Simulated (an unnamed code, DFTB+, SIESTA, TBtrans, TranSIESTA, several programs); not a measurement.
# ethenedithiolate between two Pt chains (relaxed at zero bias, lead layers held): electron transport, part 5 of 5

Which level of theory is enough for the transmission of ethenedithiolate between two Pt chains (relaxed at zero bias, lead layers held)? The current runs along the third cell vector; the first and last atoms are layers of the leads.

SIESTA 5.4.2, the unnamed code, TranSIESTA 5.4.2, TBtrans 5.4.2 and DFTB+ 25.1; PBE, numerical atomic orbitals (DZP), PseudoDojo norm-conserving files converted to PSML; other levels are named step by step (the session's first sound run).

So far, conductance (G₀): step 6 (T(E) at 0 V, case PBE, DZP) 0.207; step 8 (case basis SZ) 0.459; step 10 (DFTB+, GFN1-xTB Hamiltonian of the periodic, case GFN1-xTB) 0.909.

## 12. T(E) at 0 V, case GFN2-xTB

Level of this step: GFN2-xTB Hamiltonian of the periodic cell between leads' self-energies (DFTB+).

run.py

```python
import json, re
import numpy as np
from numpy.linalg import inv, eigh, eigvalsh

Ha = 27.211386
n_lead, slices = 4, [0, 4, 14]      # atoms of a principal layer; first atom of each slice of the device
order = [0, 1, 2, 3, 4, 5, 6, 8, 7, 10, 9, 11, 12, 13, 14, 15, 16, 17]      # atoms of the device by height
energies = np.arange(-2.0125, 2.0125 + 1e-9, 0.025)
eta, temperature, mesh, align = 0.0001, 300, (1, 1), True


def read(path):
    """Blocks (atom, neighbour, cell, matrix) of hamreal1.dat or overreal.dat."""
    words = re.sub(r'#.*', '', open(path).read()).split()
    n = int(words[0])
    norb = [int(w) for w in words[3:1 + 3 * n:3]]
    blocks, i = [], 1 + 3 * n
    while i < len(words):
        a, b, cell = int(words[i]) - 1, int(words[i + 2]) - 1, [int(w) for w in words[i + 3:i + 6]]
        m = np.array(words[i + 6:i + 6 + norb[a] * norb[b]], float).reshape(norb[a], norb[b])
        blocks.append((a, b, cell, m))
        i += 6 + m.size
    return np.r_[0, np.cumsum(norb)], blocks


def matrix(data, k, R):
    """The block between cell 0 and cell R along the current, at wave vector k across it."""
    at, blocks = data
    M = np.zeros((at[-1], at[-1]), complex)
    for a, b, c, m in blocks:
        phase = np.exp(2j * np.pi * (k[0] * c[0] + k[1] * c[1]))
        if c[2] == R:
            M[at[a]:at[a + 1], at[b]:at[b + 1]] += m * phase
        if c[2] == -R and a != b:      # a pair of unlike atoms is listed once
            M[at[b]:at[b + 1], at[a]:at[a + 1]] += m.T * phase.conjugate()
    return M


def fermi_level(folder):
    return float(re.search(r'Fermi level:.*H +(\S+) eV', open(folder + '/detailed.out').read())[1])


def surface(a0, a1):
    es, e, a, b = a0.copy(), a0.copy(), a1[0].copy(), a1[1].copy()
    for _ in range(200):
        g = inv(e)
        ag, bg = a @ g, b @ g
        es, e = es - ag @ b, e - ag @ b - bg @ a
        a, b = -ag @ a, -bg @ b
        if abs(a).max() < 1e-11:
            break
    return inv(es)


files = {f: [read(f'{f}/{x}') for x in ('hamreal1.dat', 'overreal.dat')] for f in ('lead', 'device')}
fermi = fermi_level('device')
at = files['device'][0][0]
cut = [np.concatenate([np.arange(at[a], at[a + 1]) for a in order[i:j]]) for i, j in zip(slices, slices[1:] + [len(order)])]
points = [(i, j) for i in range(mesh[0]) for j in range(mesh[1]) if (i, j) <= (-i % mesh[0], -j % mesh[1])]
weights = [(1 if (i, j) == (-i % mesh[0], -j % mesh[1]) else 2) / (mesh[0] * mesh[1]) for i, j in points]
T, N, top, tail, dropped = np.zeros(len(energies)), np.zeros(len(energies)), np.zeros((3, len(energies))), 0.0, 0.0
for (i, j), w in zip(points, weights):
    k = (i / mesh[0], j / mesh[1])
    H, S = Ha * matrix(files['device'][0], k, 0), matrix(files['device'][1], k, 0)
    (H0, H1, H2), (S0, S1) = [Ha * matrix(files['lead'][0], k, R) for R in range(3)], [matrix(files['lead'][1], k, R) for R in range(2)]
    n = len(H0)
    shift = np.mean(np.diag(H)[:n] - np.diag(H0)).real if align else fermi - fermi_level('lead')
    H0, H1, zero = H0 + shift * S0, H1 + shift * S1, fermi_level('lead') + shift
    tail = max(tail, abs(H2).max())
    dropped = max([dropped] + [abs(H[np.ix_(a, b)]).max() for a, b in zip(cut, cut[2:])])
    for m, e in enumerate(energies):
        z = zero + e + 1j * eta
        a0, up, down = z * S0 - H0, z * S1 - H1, z * S1.conj().T - H1.conj().T
        sl, sr = down @ surface(a0, (down, up)) @ up, up @ surface(a0, (up, down)) @ down
        gl, gr = 1j * (sl - sl.conj().T), 1j * (sr - sr.conj().T)
        A = (zero + e) * S - H
        g = g1 = inv(A[np.ix_(cut[0], cut[0])] - sl)
        for a, b in zip(cut, cut[1:]):
            v = A[np.ix_(a, b)]
            g = inv(A[np.ix_(b, b)] - v.conj().T @ g @ v - (sr if b is cut[-1] else 0))
            g1 = -g1 @ v @ g
        x, u = eigh(gl)
        root = u * np.sqrt(x.clip(0))
        t = eigvalsh(root.conj().T @ g1 @ gr @ g1.conj().T @ root)[::-1].clip(0)
        bulk = inv(a0 - sl - sr)
        T[m] += w * t.sum()
        N[m] += w * np.trace(gl @ bulk @ gr @ bulk.conj().T).real
        top[:, m] += w * t[:3]

print(f'orbitals: device {at[-1]}, principal layer {n}; slices {len(cut)}; k points {len(points)}')
print(f'Fermi level of the device cell {fermi:.4f} eV; shift of the lead {shift:.4f} eV; zero of energy (Fermi level of the lead) {zero:.4f} eV')
print(f'largest element left out: past the next layer of the lead {tail:.1e} eV, between slices {dropped:.1e} eV')
print('  E-E_F (eV)   T (one spin)   channels   three largest eigenchannels')
for row in zip(energies, T, N, *top):
    print('%10.3f  %12.4e  %9.4f  %10.3e %10.3e %10.3e' % row)
kT = 8.617333e-5 * temperature
fine = np.linspace(energies[0], energies[-1], 6001)
y = np.exp(np.interp(fine, energies, np.log(T + 1e-30)))
f = 1 / (1 + np.exp(np.clip(fine / kT, -200, 200)))
G = np.trapezoid(y * f * (1 - f) / kT, fine)
seebeck = -np.trapezoid(y * f * (1 - f) / kT * fine, fine) / (G * temperature) * 1e6
print(f'conductance at {temperature} K: {G:.5g} G0 a cell; thermopower {seebeck:.4g} uV/K')
json.dump(dict(E=energies.tolist(), T=T.tolist(), N=N.tolist(), top=top.tolist(), G=G, seebeck=seebeck, tail=tail, dropped=dropped,
               shift=shift, orbitals=int(at[-1]), lead=n), open('result.json', 'w'))
```

device/dftb_in.hsd

```
Geometry = GenFormat {
  <<< "geo.gen"
}
Hamiltonian = xTB {
  Method = "GFN2-xTB"
  SccTolerance = 1e-06
  MaxSccIterations = 300
  Mixer = Broyden {
    MixingParameter = 0.1
  }
  Filling = Fermi {
    Temperature [K] = 300
  }
  KPointsAndWeights = SupercellFolding {
    1 0 0
    0 1 0
    0 0 2
    0.0 0.0 0.0
  }
  ReadInitialCharges = Yes
}
Options {
  ReadChargesAsText = Yes
  WriteRealHS = Yes
}
ParserOptions {
  ParserVersion = 14
}
```

Command:

```sh
> (cd lead && OMP_NUM_THREADS=2 dftb+ > dump.out)
> (cd device && OMP_NUM_THREADS=2 dftb+ > dump.out)
> OMP_NUM_THREADS=2 python run.py
```

The program printed:

```text
orbitals: device 136, principal layer 36; slices 3; k points 1
Fermi level of the device cell -9.1561 eV; shift of the lead -0.3085 eV; zero of energy (Fermi level of the lead) -8.9734 eV
largest element left out: past the next layer of the lead 9.7e-06 eV, between slices 0.0e+00 eV
  E-E_F (eV)   T (one spin)   channels   three largest eigenchannels
    -2.013    7.3670e-02     0.9997   7.367e-02  3.515e-17  1.780e-17
    -1.988    7.9629e-02     0.9997   7.963e-02  3.523e-17  2.398e-17
    -1.963    8.6968e-02     0.9997   8.697e-02  2.772e-17  2.467e-17
    -1.938    9.5967e-02     0.9997   9.597e-02  3.078e-17  2.346e-17
    -1.913    1.0696e-01     0.9997   1.070e-01  5.367e-17  2.946e-17
[... further lines left out ...]
     1.912    1.3842e-03     0.9999   1.384e-03  3.919e-19  3.462e-19
     1.937    1.3623e-03     0.9999   1.362e-03  4.520e-19  2.679e-19
     1.962    1.3398e-03     0.9999   1.340e-03  4.879e-19  3.761e-19
     1.987    1.3167e-03     0.9999   1.317e-03  3.659e-19  2.831e-19
     2.012    1.2928e-03     0.9999   1.293e-03  3.913e-19  3.684e-19
conductance at 300 K: 0.011406 G0 a cell; thermopower 174.5 uV/K
```

One spin. The transmission by energy, zero at the Fermi level:

```csv
energy (eV),transmission
-1.988,0.0796
-1.812,0.179
-1.613,0.431
-1.413,0.284
-1.212,0.146
-1.012,0.151
-0.887,0.368
-0.812,0.420
-0.713,0.761
-0.613,0.00285
-0.412,0.296
-0.237,1.15
-0.212,1.08
-0.013,0.00852
0.212,0.00468
0.412,0.00309
0.613,0.00267
0.812,0.00244
0.988,0.00222
1.212,0.00196
1.413,0.00177
1.613,0.00162
1.788,0.00149
1.988,0.00132
```

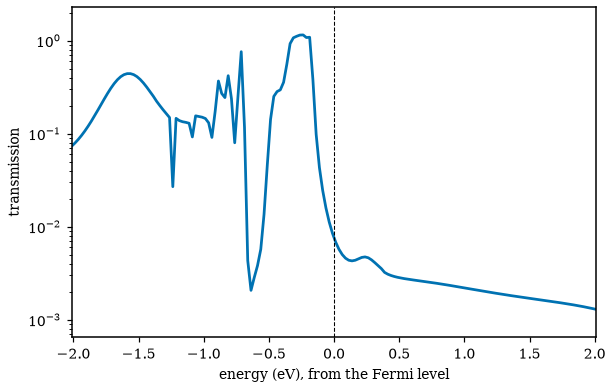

Transmission, plotted against energy.

The conductance is 0.0114 G0, 0.055 times that of the case PBE, DZP. That is a thermal mean; T at the Fermi level itself gives 0.00767 G0. The largest eigenchannels at the Fermi level pass 0.0073 and 3.5e-4. The thermopower is positive, since T(E) falls through the Fermi level. After the lead is lined up with the cell's end layer, its Fermi level lies 0.18 eV from the cell's own, so the levels' place against the Fermi level is uncertain by about as much.

At the Fermi level the transmission is 0.00767. At the computed energies it stays below 0.01 from -0.01 to 2.01 eV, and perhaps beyond the range computed.

## 13. The ladder of levels

This step: transmission of one junction over levels of basis, functional and code, with cost (several programs post-processed).

The levels are set side by side. They share one geometry, unless a row names other leads, so they differ by the settings that each row names.

Times from shared hosts. Ladder, by row:

```csv
level,program,"T at E_F, sum over listed spins",conductance (G0),r.m.s. of T(E) from the first row,"core-minutes, all zero-bias steps"
plane waves,unnamed code,0.1831,-,0,52.11
"PBE, DZP",TBtrans,0.2011,0.2074,0.2403,-
basis SZ,TBtrans,0.4312,0.4587,0.2497,-
GFN1-xTB,DFTB+,0.9187,0.909,0.4613,-
GFN2-xTB,DFTB+,0.007669,0.01141,0.5529,-
```

1e-10 stands for smaller values and for energies where a level's lead has no channel. The transmission by energy, zero at the Fermi level:

```csv
energy (eV),plane waves,"PBE, DZP",basis SZ,GFN1-xTB,GFN2-xTB
-2.000,1.18,1.04,1.09,0.591,0.0766
-1.750,1.07,1.37,0.908,0.261,0.255
-1.500,0.687,1.02,0.546,0.274,0.397
-1.150,0.791,0.729,0.952,1.10,0.133
-1.000,1.43,1.23,1.61,0.515,0.148
-0.900,1.65,1.25,1.93,0.574,0.271
-0.800,1.33,1.21,1.33,1.30,0.329
-0.750,1.19,1.29,1.11,1.08,0.166
-0.500,0.422,0.243,0.803,1.11,0.0943
-0.350,1.08,0.190,0.812,0.990,0.744
0.000,0.183,0.201,0.431,0.919,0.00767
0.150,0.171,0.178,0.986,0.840,0.00433
0.500,0.787,0.970,0.0132,0.0739,0.00284
1.000,1.0e-4,3.8e-7,0.00585,0.00516,0.00220
1.500,1.1e-5,2.9e-4,0.00678,0.0107,0.00170
2.000,8.3e-4,0.00106,0.00831,0.0343,0.00130
```

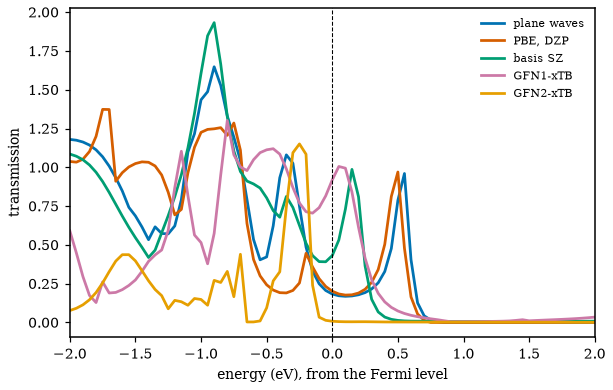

Transmission against energy.

## 14. Summary of results

- conductance, PBE, DZP: 0.207 G₀
- conductance, basis SZ: 0.459 G₀
- conductance, GFN1-xTB: 0.909 G₀
- conductance, GFN2-xTB: 0.0114 G₀
- largest force component left on a free atom in the relaxation shown, at its settings: 0.0472 eV/Å

In words: GFN2-xTB (-0.31 eV) needed a shift of over 0.3 eV to line the lead's levels up with the cell's. The conductance is 0.207 G0 by PBE, DZP and spans 0.0114 (GFN2-xTB) to 0.909 G0 (GFN1-xTB) over the 4 levels of the ladder counted here; side tests aren't counted. So the choice decides the result. In the case PBE, DZP the junction passes 5.2 % of what the lead's channels allow. Among rungs that give a conductance, no other level comes within 10 % of the conductance by PBE, DZP. Plane waves give T(E_F) = 0.183 against 0.201 by PBE, DZP, in good agreement. The open region's charge is off by over 0.1 electron in 1 of the runs shown, so levels there can be shifted. No spin polarisation was allowed, although thin structures of Pt can carry moments. Semilocal functionals misplace molecular levels, as a rule towards the Fermi level. A band edge of the lead lies within 0.04 eV of the Fermi level in the case GFN2-xTB, so small shifts move those values. The plane-wave run warns that its end layers differ from a bulk lead by over 25 meV. The leads are evenly spaced chains of single atoms, an idealisation: real ones can dimerise or buckle, and some carry moments. The tight-binding rungs are rough beside density functional theory. Spin-orbit coupling is left out. Of the session's 15 records, 3 are not shown: repeated electrode runs and relaxations, cycles of the same form as earlier ones, some side tests of settings, or summaries that rest on unsound runs.

[Logs are printed without paths, hosts, clocks, repeated set-up lines and the standing remarks that a program may print on its own settings, such as how far it seeks lower states.]

[Hosts, paths, dates, database ids (printed as entryN), source tags and the programs' standing remarks are cut or masked in the printed files.]

[The hand estimate by Mott's formula is printed only where it lies within 25 % of the full integral.]
